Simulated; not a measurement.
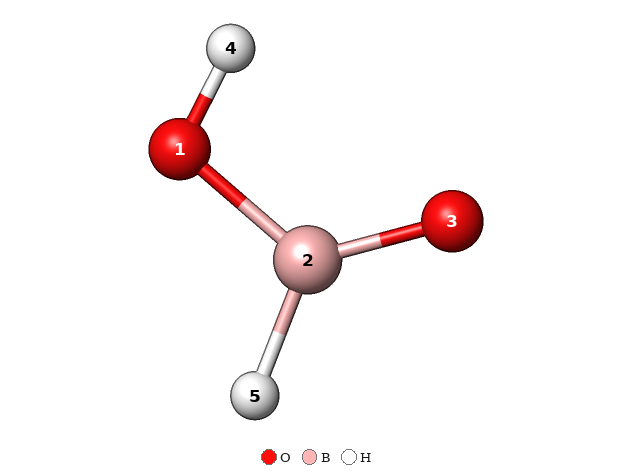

The species has charge −1 and is a spin singlet. The computed structure is the end point of a PBE0-D4/def2-TZVPD optimisation. No frequency run is at hand to confirm it as a minimum.

Give these bond angles: B2–O1–H4, O1–B2–O3, O1–B2–H5, O3–B2–H5.

| angle | degrees |
| --- | --- |
| B2–O1–H4 | 103.3 |
| O1–B2–O3 | 124.5 |
| O1–B2–H5 | 108.9 |
| O3–B2–H5 | 126.6 |

Time and hardware: the PBE0-D4/def2-TZVPD run behind this (5 atoms in its input) took 7 s of wall time on 2 threads of AMD EPYC 7B13. The host was shared with other jobs. The program was a development build.
